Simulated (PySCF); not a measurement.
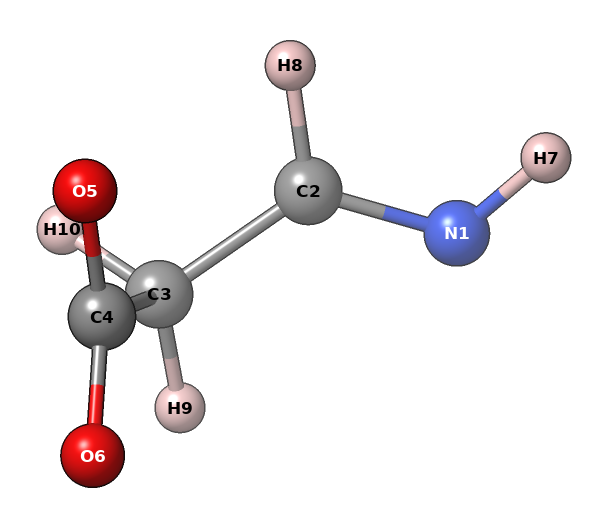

C3 lies behind C4. The molecule seen a little off the C4–C3 bond, C4 in front. Depth is shown by fading: the farther an atom, the more it takes the colour of the background. Charge −1, singlet. Geometry: a frame of a GFN2-xTB molecular-dynamics simulation, not a minimum.

**What is the torsion angle O5–C4–C3–C2? The sign is positive where the front bond must turn clockwise to cover the back bond.**

54°, synclinal (gauche).

Cost: the PBE0/pcSseg-1 NMR shielding run behind this (10 atoms in its input) took 35 s of wall time on one thread (processor not recorded).
